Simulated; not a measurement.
A series of calculations on SiNH5BrCl

## 1. Relaxation

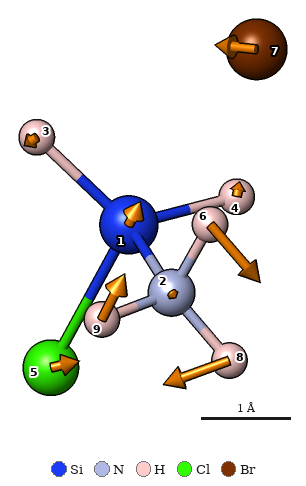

A relaxation of SiNH5BrCl (started from a transition state, displaced along its imaginary mode). The starting structure is drawn; orange arrows show the displacements, at their true length. The two geometries are superimposed by the best rigid fit.

Style: ball-and-stick. Shown from a free direction.

The calculation used RKS PBE0-D4/def2-TZVP.

Input file:
```yaml
crystal:
  periodic: [false, false, false]
  atoms:
    - {symbol: Si, position_ang: [-0.699769, 0.193405, -0.620912]}
    - {symbol: N, position_ang: [0.495487, -0.591753, 0.572814]}
    - {symbol: H, position_ang: [-1.547998, 1.130237, 0.117451]}
    - {symbol: H, position_ang: [0.045601, 0.587546, -1.816272]}
    - {symbol: Cl, position_ang: [-1.855711, -1.447626, -1.110274]}
    - {symbol: H, position_ang: [1.048668, 0.193674, 0.778155]}
    - {symbol: Br, position_ang: [1.390846, 2.207250, 0.494955]}
    - {symbol: H, position_ang: [1.063690, -1.326928, 0.160410]}
    - {symbol: H, position_ang: [0.059286, -0.945604, 1.423673]}
basis:
  gaussian: {orbitals: def2-TZVP}
hamiltonian: {xc: pbe0, dispersion: d4}
relax: {f_tol: 0.005, max_steps: 200}
```

Run as
```bash
dft run in.yaml --threads 8 --pin off --events-out ev --progress --plain --max-ram 19148MiB
```

Q: Atoms of which element are displaced furthest, and by how much?

A: Hydrogen: up to 0.89 Å, against 0.55 Å for bromine.

Q: What happened in the run?

A: The largest move after the best rigid fit is that of H6, 0.89 Å. Largest moves by element: H 0.89 Å, Br 0.55 Å, Cl 0.35 Å, Si 0.35 Å, N 0.09 Å. Some distances before and after: H6–Br7 2.062 → 2.779 Å, Si1–Br7 3.110 → 2.445 Å, Si1–Cl5 2.066 → 2.198 Å, Si1–N2 1.863 → 1.910 Å. New bonds form, among them: Si1–Br7 (3.11 → 2.45 Å). Bond angles that change, for instance: H3–Si1–Cl5 107.7° → 93.9°, N2–Si1–Cl5 100.1° → 87.1°, Si1–N2–H6 99.1° → 108.7°. The energy falls by 0.427 eV in 36 accepted moves (46 points after the start). Largest force component: 2.6 eV/Å at the start, 0.0019 eV/Å at the end. The line search rejected the trial steps at points 12, 13, 15, 16, 19, 24, 29, 39 and more of the run, counted from 0. The forces were under the threshold at step 37 (counted from 0), but the run went on from there.

## 2. Relaxation

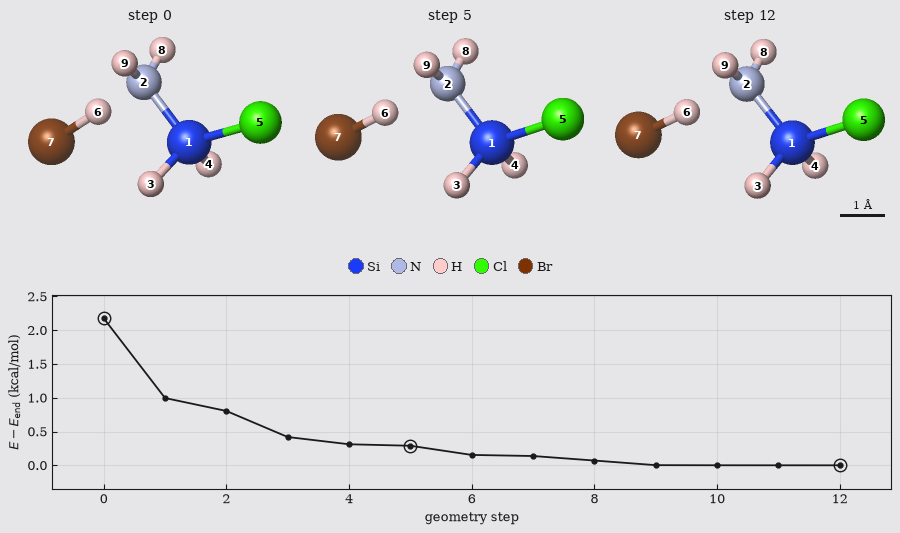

Frames of a relaxation of SiNH₅BrCl (started from a transition state, displaced along its imaginary mode), marked on the history of the run. Style: ball-and-stick. Shown at a tilt.

Method: RKS PBE0-D4/def2-TZVP.

The input:
```yaml
crystal:
  periodic: [false, false, false]
  atoms:
    - {symbol: Si, position_ang: [-0.810178, -0.058291, -0.646092]}
    - {symbol: N, position_ang: [0.417258, -0.544895, 0.495452]}
    - {symbol: H, position_ang: [-1.573626, 0.992198, 0.054644]}
    - {symbol: H, position_ang: [-0.067635, 0.449389, -1.815202]}
    - {symbol: Cl, position_ang: [-2.062424, -1.563254, -1.221349]}
    - {symbol: H, position_ang: [1.105363, 0.746585, 0.696281]}
    - {symbol: Br, position_ang: [1.820501, 2.072926, 0.891634]}
    - {symbol: H, position_ang: [1.097437, -1.222355, 0.152442]}
    - {symbol: H, position_ang: [0.073406, -0.872103, 1.392190]}
basis:
  gaussian: {orbitals: def2-TZVP}
hamiltonian: {xc: pbe0, dispersion: d4}
relax: {f_tol: 0.005, max_steps: 200}
```

Launched with:
```bash
dft run in.yaml --threads 8 --pin off --events-out ev --progress --plain --max-ram 19148MiB
```

### What happens along the run?

After 12 geometry steps the energy has fallen by 2.18 kcal/mol. Largest force component: 0.86 eV/Å at the start, 0.0039 eV/Å at the end. The atom that moves furthest after the best rigid fit is Br7 (0.37 Å). By element the largest moves are Br 0.37 Å, H 0.31 Å, Cl 0.11 Å, Si 0.09 Å, N 0.08 Å. Some distances before and after: N2–H6 1.477 → 1.820 Å, H6–Br7 1.519 → 1.469 Å, Si1–Cl5 2.041 → 2.058 Å, Si1–N2 1.745 → 1.730 Å. Among the angles between lasting bonds that change: N2–Si1–H3 104.6° → 107.4°, H3–Si1–Cl5 110.0° → 107.5°. Cost: 22 s on 8 threads of Intel Xeon Platinum 8488C, with other jobs on the host. From step 0 to 5: H and Br atoms move most (0.36 Å), energy −1.89 kcal/mol. From step 5 to 12: H8 moves most (0.06 Å), energy −0.29 kcal/mol.

## 3. Reaction

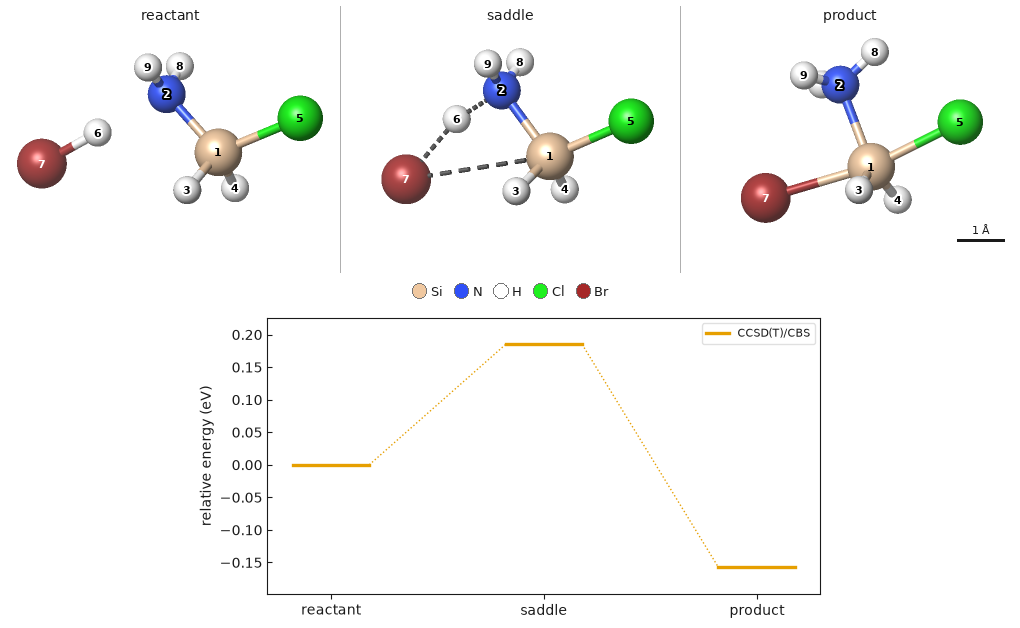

A reaction step of SiNH5BrCl, with its energy diagram. Style: ball-and-stick. Shown at a tilt. Dashed sticks mark bonds that form or break.

Stationary points at PBE0-D4/def2-TZVP, single-point energies with CCSD(T)/CBS (def2-TZVPP where no basis is named). The energies are electronic, without zero-point or thermal terms, and both ends are the minima reached downhill from the saddle, with any fragments still in contact. CCSD(T)/CBS stands for a frozen-core estimate: MP2 correlation extrapolated from def2-TZVPP and def2-QZVPP, CCSD(T) minus MP2 from the smaller set.

Question: Describe the step and its energetics.

Answer: Counted by bonded pieces, the reactant holds HBr + SiH₄NCl and the product holds SiH₅BrNCl. From the reactant over the saddle to the product, bonds form: Si1–Br7 (4.15 → 3.41 → 2.45 Å), N2–H6 (1.82 → 1.23 → 1.02 Å). A bond breaks: H6–Br7 (1.47 → 1.75 → 2.78 Å). The saddle has one imaginary mode, 128i cm⁻¹. With CCSD(T)/CBS the barrier is 0.18 eV from the reactant and 0.34 eV from the product, and the product lies 0.16 eV below the reactant.
